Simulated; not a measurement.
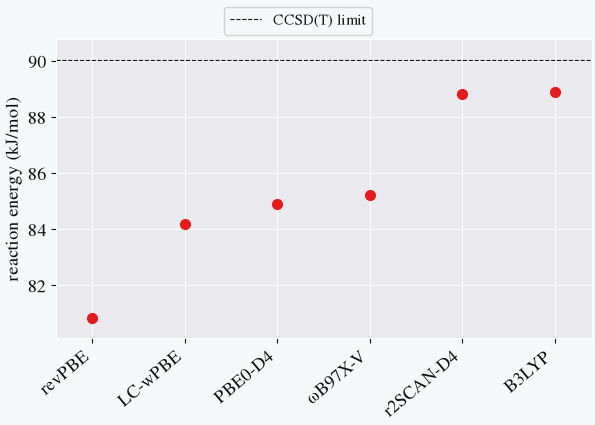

Electronic reaction energy of P₂H₄ (PP) + SiSbH₅O ([SiH3][O][SbH2]) → SbPH₄O (P[O][SbH2]) + SiPH₅ ([SiH3]P) (SMILES in brackets) at several levels (functionals in def2-TZVPP unless a basis is named), isolated molecules at PBE0-D4 triple-zeta geometries, minima by their frequencies, no zero-point or thermal terms. The line is frozen-core CCSD(T) at the basis limit (MP2 extrapolated from triple and quadruple zeta, plus CCSD(T) less MP2 in a smaller set). No dispersion term is added to revPBE, LC-wPBE and B3LYP. Core potentials past Kr.

Question: What do zero-point energy and temperature add?

Answer: Zero-point change −1.0 kJ/mol; at 298.15 K and 1 bar the CCSD(T) limit plus thermal terms gives an enthalpy of reaction of 88.6 and a free energy of 91.5 kJ/mol (harmonic PBE0-D4 modes, ideal gas).

Question: What range do the values span, the line included?

Answer: From 80.8 kJ/mol (revPBE) to 90.0 kJ/mol (CCSD(T) limit).

Known limits of this run: outer-core shells are correlated without core-valence functions, which makes the correlated values less sure; spin-orbit coupling is left out, and with Sb it can shift these values.
